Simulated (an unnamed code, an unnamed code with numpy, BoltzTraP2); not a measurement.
## Cu3TeBr (invented, antiperovskite type): Seebeck coefficient, 300 K against p-type doping, fitted and tested on a withheld row

System: Cu3TeBr (invented, antiperovskite type), 1 Br, 1 Te and 3 Cu in the cell, space group Pm-3m. Cell as run: a = 4.954, b = 4.954, c = 4.954 Å, angles 90.0, 90.0, 90.0°, 5 atoms. From the study “Cu3TeBr (invented, antiperovskite type): band edges, effective masses and transport”.

Method: DFT PBE, scalar-relativistic, plane waves, PAW (unnamed code). Settings shared by all rows: cutoff 420 eV. At 300 K and 1e18 cm⁻³ the holes give a Lorenz number of 2.16e-8 V²/K², against 1.86e-8 for one parabolic band: non-parabolic or further bands raise it, and so does an edge that the interpolation resolves poorly, so the value is rough. At 300 K and 1e18 cm⁻³ the electrons give a Lorenz number of 2.19e-8 V²/K², against 1.86e-8 for one parabolic band: non-parabolic or further bands raise it, and so does an edge that the interpolation resolves poorly, so the value is rough. Semilocal functionals usually give gaps that are too small, and light masses that are too light along with them. Spin–orbit coupling is left out, which can shift and split bands of the heavier elements.

Boltzmann transport in rigid bands with a constant relaxation time, without phonon drag. Mean of the diagonal.

Results; the value marked ? is withheld:

| p-type doping (cm⁻³) | Seebeck coefficient, 300 K (μV/K) |
| --- | --- |
| 1.000e17 | 899.9 |
| 1.000e18 | 701.5 |
| 3.000e18 | 607.0 |
| 1.000e19 | 503.6 |
| 3.000e19 | 410.1 |
| 1.000e20 | ? |
| 3.000e20 | 226.5 |
| 1.000e21 | 152.9 |

What Seebeck coefficient, 300 K should the row at p-type doping = 1.000e20 cm⁻³ hold? Fit a suitable law to the other rows.

**Law.** For a non-degenerate semiconductor the Seebeck coefficient moves by (k/e) ln 10 = 198 μV/K for each decade of carriers, a straight line in log10 n. Only rows with |S| over 200 μV/K (a picked bound, near the onset of degeneracy) and past any maximum of |S| are used. In symbols, S = c0 + c1 log10 n, with Seebeck coefficient, 300 K in μV/K.

**Fit.** Least squares on 6 rows: the means are 18.7385 for log10 n and 558.1 for the value; the sums about the means are Sxx = 7.27229 and Sxy = -1412.94. So c1 = Sxy/Sxx = -194.291 and c0 = 558.1 − c1 × 18.7385 = 4198.83.

| p-type doping (cm⁻³) | log10 n | computed | fit | computed − fit |
| --- | --- | --- | --- | --- |
| 1.000e17 | 17 | 899.9 | 895.88 | 4.02 |
| 1.000e18 | 18 | 701.5 | 701.59 | -0.09 |
| 3.000e18 | 18.477 | 607.0 | 608.92 | -1.92 |
| 1.000e19 | 19 | 503.6 | 507.30 | -3.70 |
| 3.000e19 | 19.477 | 410.1 | 414.62 | -4.52 |
| 3.000e20 | 20.477 | 226.5 | 220.33 | 6.17 |

The slope is -194 μV/K a decade, 98 % of the non-degenerate 198.

**Prediction.** At p-type doping = 1.000e20 cm⁻³, log10 n = 20, so the law predicts 313.01 μV/K. The computed value is 310.4 μV/K, 2.61 below the prediction (0.8 % of it). The row lies between fitted rows, so this is an interpolation. The miss is smaller than the rms residual of the fit, 3.92.

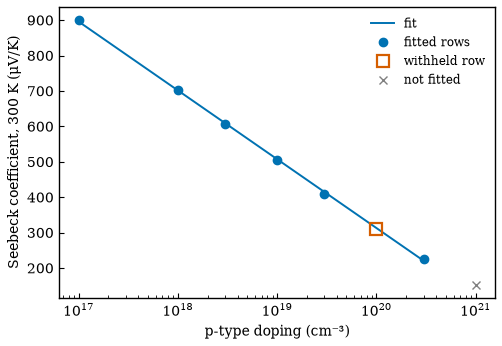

The rows, the fitted law and the withheld row.

Measured cost of this study's runs, whether or not they are used above (unnamed code, PBE, Cu3TeBr, 5 atoms, cutoff 420 eV), all on 4 threads of AMD EPYC 9R14 (Zen 4), shared host:

| run | k-mesh | dense mesh | runs | wall time |
| --- | --- | --- | --- | --- |
| SCF | 4×4×4 | – | 1 | 2.4 s |
| cell relaxation | 6×6×6 | – | 3 | 2.9 to 20 s each |
| SCF | 6×6×6 | – | 1 | 2.7 s |
| SCF, dense-mesh levels and bands, from a saved state | 6×6×6 | 10×10×10 | 1 | 4.4 s |
| SCF and states at listed k-points, from a saved state | 6×6×6 | – | 3 | 2 to 9.4 s each |

[Hosts, paths, dates, database ids (printed as entryN), source tags and the programs' standing remarks are cut or masked in the printed files.]
